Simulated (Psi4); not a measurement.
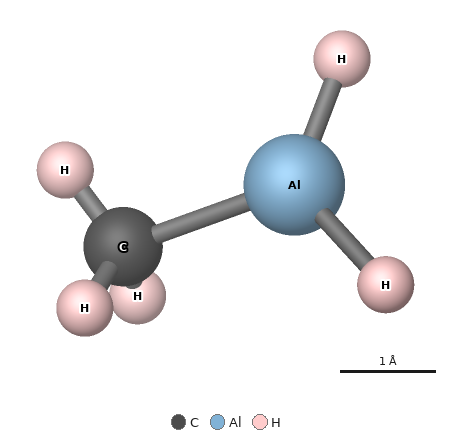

*The input geometry (ball-and-stick view, seen at a tilt). Sticks mark near contacts.*

# Run report: CH5Al, geometry relaxation (part 1 of 2)

CH5Al, SMILES [CH3][AlH2], computed with M06-2X/STO-3G, RKS (Psi4 1.11).

The atoms were displaced at random from an optimised geometry.

Input (run.py):
```python
import numpy as np
from ase.calculators.psi4 import Psi4
from ase.io import read
from ase.optimize import BFGSLineSearch

mol = read('ch5al.xyz')
calc = Psi4(atoms=mol, method='m06-2x', basis='STO-3G', memory='1600MB', num_threads=1, charge=0, multiplicity=1, label='ch5al')
mol.calc = calc

opt = BFGSLineSearch(mol)
done = opt.run(fmax=0.01, steps=40)
print('converged:', done)
for s, p in zip(mol.symbols, mol.positions):
    print(f'{s:2s} {p[0]:12.6f} {p[1]:12.6f} {p[2]:12.6f}')
```

File ch5al.xyz:
```
7
CH5Al
C     -0.577444    -0.695123    -0.392470
Al     0.619794     0.778314     0.481782
H     -1.053190    -1.186533     0.355287
H     -1.109191    -0.333541    -1.090631
H      0.202124    -1.389916    -0.812073
H     -0.045983     1.524812     1.628047
H      2.048526     1.308255    -0.278344
```

Machine: 1 thread of Intel Xeon (Granite Rapids), 12 GiB of memory available, shared host.

Launched with:
```bash
python run.py
```

Output:
```
gradient() will perform analytic gradient computation.

   => Loading Basis Set <=

    Name: STO-3G
    Role: ORBITAL
    Keyword: BASIS

         ---------------------------------------------------------
                                   SCF
                              RKS Reference
                        1 Threads,   1525 MiB Core
         ---------------------------------------------------------

  ==> Geometry <==

    Molecular point group: c1
    Full point group: C1

    Geometry (in Angstrom), charge = 0, multiplicity = 1:

       Center              X                  Y                   Z               Mass
    ------------   -----------------  -----------------  -----------------  -----------------
         C           -0.654960569105    -0.954506053825    -0.499572960506    12.000000000000
         AL           0.335874426524     0.486607860320     0.256575903431    26.981538530000
         H           -1.269325442906    -1.475700098204     0.237841493273     1.007825032230
         H           -1.339704317805    -0.590464146608    -1.271794672125     1.007825032230
         H           -0.016766444118    -1.700159799273    -0.978605457220     1.007825032230
         H           -0.201280789044     1.210374769880     1.442129831777     1.007825032230
         H            1.633534550729     0.893601115790    -0.350303533700     1.007825032230

  Running in c1 symmetry.

  Rotational constants: A =      2.60631  B =      0.38198  C =      0.35475 [cm^-1]
  Rotational constants: A =  78135.08190  B =  11451.42250  C =  10635.15741 [MHz]
  Nuclear repulsion =   51.973153643017369

  Charge       = 0
  Multiplicity = 1
  Electrons    = 24
  Nalpha       = 12
  Nbeta        = 12

  ==> Algorithm <==

  SCF Algorithm Type is DF.
  DIIS enabled.
  MOM disabled.
  Fractional occupation disabled.
  Guess Type is SAD.
  Energy threshold   = 1.00e-08
  Density threshold  = 1.00e-08
  Integral threshold = 1.00e-12

  ==> Primary Basis <==

  Basis Set: STO-3G
    Blend: STO-3G
    Number of shells: 13
    Number of basis functions: 19
    Number of Cartesian functions: 19
    Spherical Harmonics?: true
    Max angular momentum: 1

  ==> DFT Potential <==

   => LibXC <=

    Version 7.1.2

   => Composite Functional: M06-2X <=

    Deriv               =              1
    GGA                 =           TRUE
    Meta                =           TRUE

    Exchange Hybrid     =           TRUE
    MP2 Hybrid          =          FALSE

   => Exchange Functionals <=

    1.0000   XC_HYB_MGGA_X_M06_2X

   => Exact (HF) Exchange <=

    0.5400               HF

   => Correlation Functionals <=

    1.0000   XC_MGGA_C_M06_2X

   => LibXC Density Thresholds  <==

    XC_MGGA_C_M06_2X:  1.00E-12
    XC_HYB_MGGA_X_M06_2X:  1.00E-15

   => Molecular Quadrature <=

    Radial Scheme          =       TREUTLER
    Pruning Scheme         =           NONE
    Nuclear Scheme         =       TREUTLER

    Blocking Scheme        =         OCTREE
    BS radius alpha        =              1
    Pruning alpha          =              1
    Radial Points          =             75
    Spherical Points       =            302
    Total Points           =         150285
    Total Blocks           =           1189
    Max Points             =            256
    Max Functions          =             19
    Weights Tolerance      =       1.00E-15

   => Loading Basis Set <=

    Name: (STO-3G AUX)
    Role: JKFIT
    Keyword: DF_BASIS_SCF

  ==> Integral Setup <==

  DFHelper Memory: AOs need 0.001 GiB; user supplied 0.939 GiB.
  SCF_SUBTYPE=INCORE selected. In-core MEM_DF algorithm will be used.
  Using in-core AOs.

  ==> MemDFJK: Density-Fitted J/K Matrices <==

    J tasked:                   Yes
    K tasked:                   Yes
    wK tasked:                   No
    Memory [MiB]:               961
    Algorithm:                 Core
    Schwarz Cutoff:           1E-12
    Mask sparsity (%):       0.5540
    Fitting Condition:        1E-10

   => Auxiliary Basis Set <=

  Basis Set: (STO-3G AUX)
    Blend: DEF2-UNIVERSAL-JKFIT
    Number of shells: 93
    Number of basis functions: 293
    Number of Cartesian functions: 344
    Spherical Harmonics?: true
    Max angular momentum: 4

  Cached 100.0% of DFT collocation blocks in 0.178 [GiB].

  Minimum eigenvalue in the overlap matrix is 2.3328288500E-01.
  Reciprocal condition number of the overlap matrix is 1.0168253388E-01.
    Using symmetric orthogonalization.

  ==> Pre-Iterations <==

  SCF Guess: Superposition of Atomic Densities via on-the-fly atomic UHF (no occupation information).

   -------------------------
    Irrep   Nso     Nmo
   -------------------------
     A         19      19
   -------------------------
    Total      19      19
   -------------------------

  ==> Iterations <==

                           Total Energy        Delta E     RMS |[F,P]|

   @DF-RKS iter SAD:  -278.34853428477174   -2.78349e+02   0.00000e+00
   @DF-RKS iter   1:  -280.11762841938480   -1.76909e+00   8.73761e-03 ADIIS/DIIS
   @DF-RKS iter   2:  -280.13756243028723   -1.99340e-02   3.83914e-03 ADIIS/DIIS
   @DF-RKS iter   3:  -280.14098336689273   -3.42094e-03   5.68700e-04 ADIIS/DIIS
   @DF-RKS iter   4:  -280.14106211252260   -7.87456e-05   1.06373e-04 ADIIS/DIIS
   @DF-RKS iter   5:  -280.14106490282552   -2.79030e-06   6.37721e-06 DIIS
   @DF-RKS iter   6:  -280.14106492263420   -1.98087e-08   3.84489e-07 DIIS
   @DF-RKS iter   7:  -280.14106492272350   -8.93010e-11   3.67714e-08 DIIS
   @DF-RKS iter   8:  -280.14106492272469   -1.19371e-12   3.85819e-09 DIIS
  Energy and wave function converged.

  ==> Post-Iterations <==

   Electrons on quadrature grid:
      Ntotal   =   23.9999934746 ; deviation = -6.525e-06

    Orbital Energies [Eh]
    ---------------------

    Doubly Occupied:

       1A    -56.222603     2A    -10.281003     3A     -4.197742
       4A     -2.613031     5A     -2.605953     6A     -2.605758
       7A     -0.704400     8A     -0.409592     9A     -0.397451
      10A     -0.396282    11A     -0.269661    12A     -0.257357

    Virtual:

      13A      0.195031    14A      0.351790    15A      0.508799
      16A      0.543664    17A      0.566178    18A      0.613375
      19A      0.641833

    Final Occupation by Irrep:
              A
    DOCC [    12 ]
    NA   [    12 ]
    NB   [    12 ]

  @DF-RKS Final Energy:  -280.14106492272469

   => Energetics <=

    Nuclear Repulsion Energy =             51.9731536430173691
    One-Electron Energy =                -492.1221079513912855
    Two-Electron Energy =                 172.4576161422265557
    DFT Exchange-Correlation Energy =     -12.4497267565772987
    Empirical Dispersion Energy =           0.0000000000000000
    VV10 Nonlocal Energy =                  0.0000000000000000
    Total Energy =                       -280.1410649227246950

Computation Completed

Properties will be evaluated at   0.000000,   0.000000,   0.000000 [a0]

Properties computed using the SCF density matrix

 Multipole Moments:

 ------------------------------------------------------------------------------------
     Multipole            Electronic (a.u.)      Nuclear  (a.u.)        Total (a.u.)
 ------------------------------------------------------------------------------------

 L = 1.  Multiply by 2.5417464519 to convert [e a0] to [Debye]
 Dipole X            :          1.4588018           -1.4304061            0.0283957
 Dipole Y            :          2.0506688           -2.0096903            0.0409785
 Dipole Z            :          1.1208312           -1.1011120            0.0197193
 Magnitude           :                                                    0.0536134

 ------------------------------------------------------------------------------------

	total time  =          2 seconds =       0.03 minutes

         ------------------------------------------------------------
                                   SCF GRAD
         ------------------------------------------------------------

  ==> Geometry <==

    Molecular point group: c1
    Full point group: C1

    Geometry (in Angstrom), charge = 0, multiplicity = 1:

       Center              X                  Y                   Z               Mass
    ------------   -----------------  -----------------  -----------------  -----------------
         C           -0.654960569105    -0.954506053825    -0.499572960506    12.000000000000
         AL           0.335874426524     0.486607860320     0.256575903431    26.981538530000
         H           -1.269325442906    -1.475700098204     0.237841493273     1.007825032230
         H           -1.339704317805    -0.590464146608    -1.271794672125     1.007825032230
         H           -0.016766444118    -1.700159799273    -0.978605457220     1.007825032230
         H           -0.201280789044     1.210374769880     1.442129831777     1.007825032230
         H            1.633534550729     0.893601115790    -0.350303533700     1.007825032230

  Nuclear repulsion =   51.973153643017369

  ==> Basis Set <==

  Basis Set: STO-3G
    Blend: STO-3G
    Number of shells: 13
    Number of basis functions: 19
    Number of Cartesian functions: 19
    Spherical Harmonics?: true
    Max angular momentum: 1

  ==> DFJKGrad: Density-Fitted SCF Gradients <==

    Gradient:                    1
    J tasked:                  Yes
    K tasked:                  Yes
    wK tasked:                  No
    Integrals threads:           1
    Memory [MiB]:             1144
    Schwarz Cutoff:          1E-12
    Fitting Condition:       1E-10

   => Auxiliary Basis Set <=

  Basis Set: (STO-3G AUX)
    Blend: DEF2-UNIVERSAL-JKFIT
    Number of shells: 93
    Number of basis functions: 293
    Number of Cartesian functions: 344
    Spherical Harmonics?: true
    Max angular momentum: 4

  ==> DFT Potential <==

   => LibXC <=

    Version 7.1.2

   => Composite Functional: M06-2X <=

    Deriv               =              1
    GGA                 =           TRUE
    Meta                =           TRUE

    Exchange Hybrid     =           TRUE
    MP2 Hybrid          =          FALSE

   => Exchange Functionals <=

    1.0000   XC_HYB_MGGA_X_M06_2X

   => Exact (HF) Exchange <=

    0.5400               HF

   => Correlation Functionals <=

    1.0000   XC_MGGA_C_M06_2X

   => LibXC Density Thresholds  <==

    XC_MGGA_C_M06_2X:  1.00E-12
    XC_HYB_MGGA_X_M06_2X:  1.00E-15

   => Molecular Quadrature <=

    Radial Scheme          =       TREUTLER
    Pruning Scheme         =           NONE
    Nuclear Scheme         =       TREUTLER

    Blocking Scheme        =         OCTREE
    BS radius alpha        =              1
    Pruning alpha          =              1
    Radial Points          =             75
    Spherical Points       =            302
    Total Points           =         150285
    Total Blocks           =           1189
    Max Points             =            256
    Max Functions          =             19
    Weights Tolerance      =       1.00E-15

  -Total Gradient:
     Atom            X                  Y                   Z
    ------   -----------------  -----------------  -----------------
       1        0.000130031202    -0.000069718829     0.000112855131
       2        0.000108718432     0.000067593568    -0.000021180306
       3        0.000043426217     0.000148345110     0.000045856719
       4       -0.000061630964     0.000134323142    -0.000073071205
       5        0.000016183808     0.000135689840     0.000050017253
       6       -0.000110172989    -0.000121017805    -0.000007767007
       7       -0.000016089424    -0.000069903791    -0.000035250595

	total time  =          0 seconds =       0.00 minutes
```

Trajectory as extended XYZ (Å, eV, eV/Å), 21 frames, from step=0 to step=20:
```
7
Properties=species:S:1:pos:R:3:forces:R:3 step=0 energy=-7621.39963
C    -0.5774   -0.6951   -0.3925   11.0245  -0.0746   4.7329
Al    0.6198    0.7783    0.4818    0.0624  -0.2158  -2.5816
H    -1.0532   -1.1865    0.3553   -2.3921  -1.7939   2.4680
H    -1.1092   -0.3335   -1.0906   -5.1946   3.0331  -6.1597
H     0.2021   -1.3899   -0.8121   -1.3222   0.5719   0.1571
H    -0.0460    1.5248    1.6280    0.6309  -0.3148  -0.3102
H     2.0485    1.3083   -0.2783   -2.8011  -1.2073   1.6834
7
Properties=species:S:1:pos:R:3:forces:R:3 step=1 energy=-7622.18028
C    -0.4402   -0.6939   -0.3079   -5.3923   3.8832  -0.7334
Al    0.5743    0.7772    0.4444    0.7303   0.9076  -0.5212
H    -1.1396   -1.2140    0.4021    1.0691   0.4265  -0.5609
H    -1.2423   -0.2805   -1.1876    3.0213  -1.1651   3.1042
H     0.1336   -1.3779   -0.8038    1.9885  -2.6701  -1.5872
H    -0.0820    1.5220    1.6286    0.6869  -0.5118  -0.8321
H     1.9553    1.2906   -0.2446   -2.1124  -0.8779   1.1247
7
Properties=species:S:1:pos:R:3:forces:R:3 step=2 energy=-7622.53606
C    -0.4960   -0.6944   -0.3423    0.0575   3.1768  -0.2600
Al    0.5928    0.7776    0.4596    0.4301   0.3471  -1.3884
H    -1.1045   -1.2028    0.3831   -0.3631  -0.4117   0.4826
H    -1.1882   -0.3021   -1.1482    0.9336  -0.4265   1.0986
H     0.1614   -1.3828   -0.8071    0.6906  -1.2338  -0.6776
H    -0.0673    1.5231    1.6284    0.6740  -0.4297  -0.6195
H     1.9932    1.2978   -0.2583   -2.4198  -1.0236   1.3653
7
Properties=species:S:1:pos:R:3:forces:R:3 step=3 energy=-7621.70049
C    -0.4590   -0.5654   -0.2750   -2.3575  -9.3374  -0.7739
Al    0.5860    0.7388    0.4164   -2.1442   1.7723   3.2794
H    -1.1728   -1.2959    0.4806    2.6752   3.2698  -2.0591
H    -1.1968   -0.3671   -1.0661    0.2623   0.7171   0.0326
H     0.1617   -1.5102   -0.7920   -1.5367   3.3911   1.5213
H    -0.0563    1.4379    1.6442    0.7969  -0.4465  -0.9360
H     1.8010    1.1721   -0.1134    2.2984   0.6337  -1.0617
7
Properties=species:S:1:pos:R:3:forces:R:3 step=4 energy=-7622.80530
C    -0.4837   -0.6516   -0.3200   -0.4015  -1.3732  -0.0135
Al    0.5906    0.7647    0.4453   -0.1340   0.7830  -0.1326
H    -1.1271   -1.2337    0.4154    0.9724   1.0565  -0.8141
H    -1.1910   -0.3236   -1.1210    0.6617   0.0212   0.6703
H     0.1615   -1.4251   -0.8021   -0.4767   0.5823   0.2802
H    -0.0637    1.4949    1.6336    0.7181  -0.4420  -0.7243
H     1.9295    1.2561   -0.2103   -1.3483  -0.6376   0.7379
7
Properties=species:S:1:pos:R:3:forces:R:3 step=5 energy=-7622.54425
C    -0.4614   -0.7022   -0.2747    0.2900   2.0436  -1.0916
Al    0.5834    0.7945    0.4186   -4.9646  -2.8051   1.4221
H    -1.0900   -1.2111    0.4117   -0.5766  -0.5315   1.2708
H    -1.1594   -0.3471   -1.0536    0.2992   0.0863   0.2135
H     0.1300   -1.4417   -0.7701    0.7232  -0.7628  -0.3821
H    -0.0042    1.4226    1.5961   -0.1591   0.5770   0.5904
H     1.7587    1.1521   -0.0918    4.3836   1.3814  -2.0333
```

Time and hardware: the Psi4 run behind this (7 atoms in its input) took 96 s of wall time on one thread of Intel Xeon 6975P-C (Granite Rapids). The machine was shared, so the time is rough.
